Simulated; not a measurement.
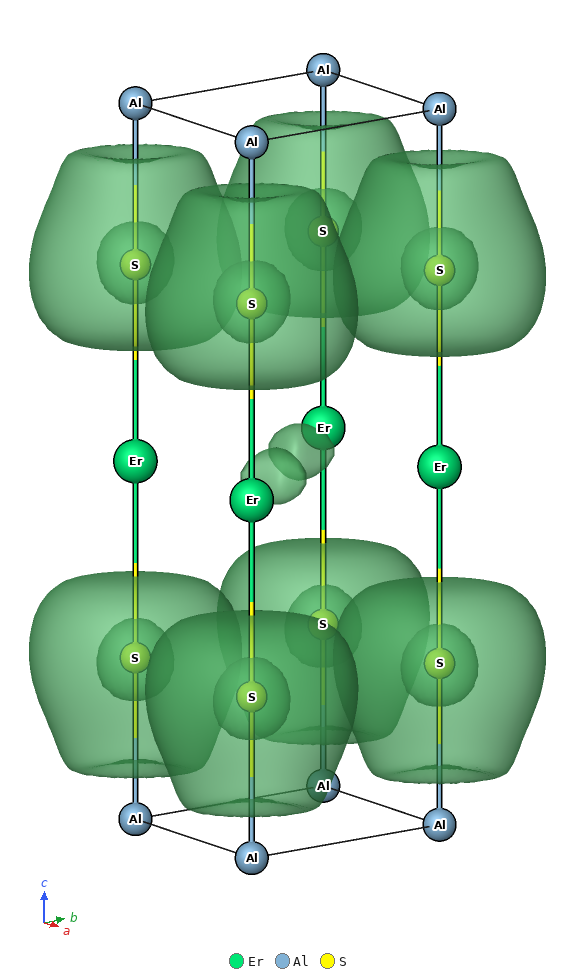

*ErAlS2. Isosurface of the electron localisation function at 0.65 (green), seen slightly off an axis. Only the valence region is drawn (cores and ρ < 0.01 e/Å³ removed). Sticks mark near contacts.*

Space group P6/mmm; a structure generated by program, which may or may not match a known phase; computed without spin polarisation; no Hubbard U on the f states and no spin–orbit coupling.

All numbers below come from an electronic-structure code, DFT PBE, scalar-relativistic, plane waves, PAW; 4f electrons in the core of a trivalent norm-conserving potential.

Core electrons are replaced by pseudopotentials, and the valence fields are smoothed inside the atomic spheres.

> Identify the bonds, lone pairs and shells in this picture.

The ELF exceeds this value in two regions on S in which the atom's valence shell and bonds are merged and two pockets between the atoms, centred on no nucleus (multi-centre or interstitial), counted in one cell of 4 atoms. Any copies at cell faces, edges or corners count once.

Values along some short contacts:
Al–S (2.09 Å): the ELF peaks at about 0.85 in the valence shell of S, 1.0 Å from its nucleus, and is about 0.85 at the midpoint. Er–S (2.54 Å): the ELF peaks at about 0.85 in the valence shell of S, 0.8 Å from its nucleus, and is about 0.25 at the midpoint: no shared electron pair shows on this line.

Run time: the PBE single point behind this (4 atoms in its input) needed 2.2 min on one thread of Intel Xeon at 2.5 GHz (Skylake/Cascade Lake), with a peak memory of 0.9 GiB. Launch command: `dft run input.yaml --threads 1 --pin off --max-ram 2560MiB --backend cpu --events-out ev --progress --plain --runs-dir out`. The host was shared, and the program was a development build.
